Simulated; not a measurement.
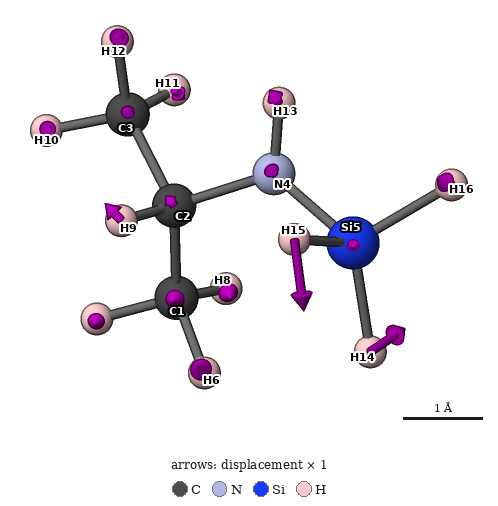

This is a relaxation of C3H11NSi (coarse preliminary run). The starting structure is drawn; purple arrows show the displacements, at their true length. The two geometries are superimposed by the best rigid fit.

The picture is a ball-and-stick view, seen from a free direction.

The start comes from a force field.

The calculation used RKS PBE-D4/def2-SVP. Settings: force threshold 0.03 eV/Å; at most 200 steps.

Q: Which element moves most?

A: Hydrogen: up to 0.97 Å, against 0.31 Å for carbon.

Q: Describe the change and its energy.

A: After 14 geometry steps the energy has fallen by 62.2 kJ/mol. The largest force component goes from 3.7 to 0.029 eV/Å. The largest move after the best rigid fit is that of an H atom, 0.97 Å. By element the largest moves are H 0.97 Å, C 0.31 Å, N 0.21 Å, Si 0.15 Å. Among the contacts that change: C–N 1.403 → 1.465 Å, C–H 1.049 → 1.110 Å, C–H 1.170 → 1.111 Å, H–N 0.966 → 1.024 Å. Among the angles between lasting bonds that change: Si–N–H 100.5° → 114.0°, N–Si–H 105.4° → 115.1°, C–C–H 112.3° → 107.2°. Among other motions, groups turn about N–Si by about 20°.

Cost: the run behind this (16 atoms in its input) took 25 s on 4 threads of Intel Xeon Platinum 8259CL. Command: `dft run in.yaml --threads 4 --pin off --events-out ev --progress --plain --max-ram 11315MiB`. The host was shared, and the program was a development build.
